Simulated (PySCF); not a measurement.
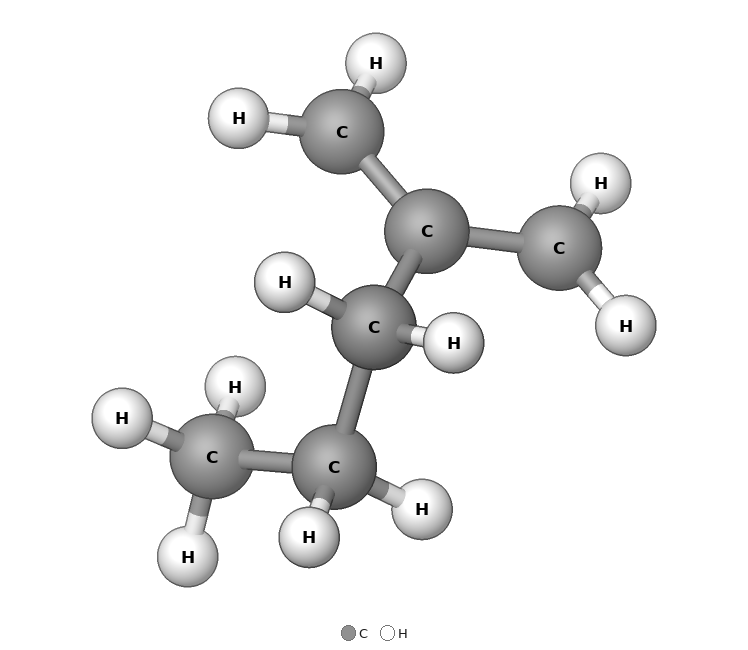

State: neutral, doublet. Computed geometry: GFN2-xTB optimisation. No frequency run is at hand to confirm it as a minimum. Properties computed with UKS B3LYP, pcH-1 on C H, non-relativistic (PySCF 2.14.0).

Predict the main results.

The species is C6H11 (`[CH2]C(=C)CCC`).
- ⟨S²⟩ of the determinant: 0.777
- isotropic g value: 2.00261

The PySCF run behind this (17 atoms in its input) took 44 s of wall time on one thread of Intel Xeon at 2.6 GHz, with a peak memory of 0.96 GiB. The host was shared with other jobs.
